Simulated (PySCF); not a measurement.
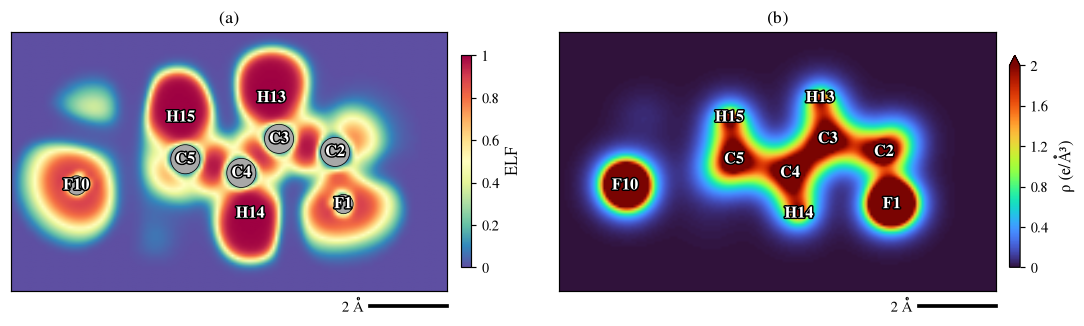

*C$_{6}$H$_{8}$F$_{4}$ (SMILES FC/C=C/CCC(F)(F)F). (a) electron localisation function; (b) total electron density on the plane of atoms C4, C5 and H15. Grey discs cover the atomic cores in the ELF map.*

Geometry: GFN2-xTB.

Theory: PBE0/pcSseg-1, SCF density, gas phase, non-relativistic (PySCF 2.14.0).

Input file:

```
{"job": {"kind": "nmr", "xc": "PBE0", "basis": "pcSseg-1"}, "charge": 0, "multiplicity": 1}
F     -3.560249    -0.564923     0.354823
C     -3.174308     0.270771    -0.661342
C     -1.691242     0.285209    -0.847633
C     -0.837157    -0.437783    -0.144164
C      0.643971    -0.420434    -0.348141
C      1.359170     0.103572     0.902631
C      2.858128     0.128070     0.693120
F      3.220536     0.918978    -0.329138
F      3.513346     0.582147     1.773824
F      3.360481    -1.087590     0.428206
H     -3.677822    -0.081719    -1.570483
H     -3.547362     1.271065    -0.407635
H     -1.357605     0.948200    -1.633981
H     -1.200541    -1.091212     0.636733
H      0.896487     0.209833    -1.202634
H      0.992461    -1.436342    -0.552136
H      1.039053     1.121464     1.131459
H      1.153893    -0.532982     1.764837
```

Command:

```sh
OMP_NUM_THREADS=1 python probes_run.py task.json out
```

### Describe what can be read from this map.

Atoms in the plane: F, C and H. C–C (1.32 Å): ρ at the midpoint is about 2.3 e/Å³; the ELF peaks at about 0.90 between the atoms (a short, multiple covalent bond). C–F (1.37 Å): ρ is about 2.1 e/Å³ halfway, with its minimum of 1.7 e/Å³ about 0.5 Å from C; the ELF peaks at about 0.85 between the atoms, as expected for a polar covalent bond. C–H (1.08 Å): the density is about 2 e/Å³ at the midpoint; the ELF climbs to about 1 towards the hydrogen, as it does in any bond to H (an ordinary covalent bond to hydrogen). C–C (1.49 Å): the density is about 1.8 e/Å³ at the midpoint; the ELF peaks at about 0.95 between the atoms (localised, covalent bonding). The ELF also peaks beside F1 and F10, away from the bonds: lone-pair regions.

Timing: the PBE0/pcSseg-1 NMR shielding run behind this (18 atoms in its input) took 70 s on one thread of Arm Neoverse N1, with a peak memory of 0.89 GiB. The host was shared with other jobs, which can slow a run.
